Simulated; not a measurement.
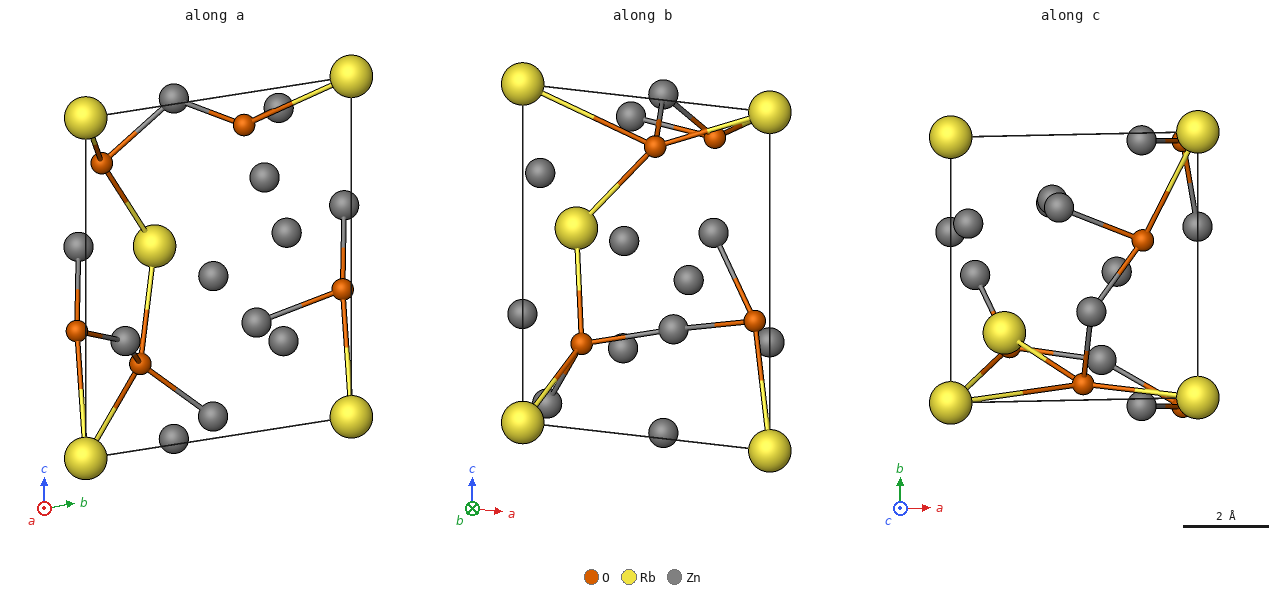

Figure: ball-and-stick view along the a axis, along the b axis and along the c axis. Thin lines show the simulation cell, with boundary atoms drawn in all their periodic places.

The box has a = 5.86 Å, b = 6.33 Å, c = 8.06 Å, α = 81.18°, β = 96.42°, γ = 89.78°.

Bonds are drawn for O–Rb up to 3.69 Å, O–Zn up to 2.44 Å (cut-off distances).

The composition is RbZn$_{5}$O$_{2}$.

Q: What extended units do the bonds make?

A: With all bonds counted the structure is a three-dimensional framework. Leaving out the bonds to Rb, what remains is Zn7O4 chains along [010].

Q: Can this be described as an ordered crystal structure?

A: No. The atoms show no order inside the cell (space group P1); it is a periodic model of a disordered solid.

Provenance: a made-up disordered cell; not relaxed. It was run through an electronic-structure code as a DFT input.

At this level of theory the cell isn't at rest (force components up to 1.5 eV/Å), so its distances can differ from those at equilibrium, the more so the softer the solid.

Cost: the run behind this (16 atoms in its input) took 3.3 min on 2 threads (processor not recorded). The program was a development build.
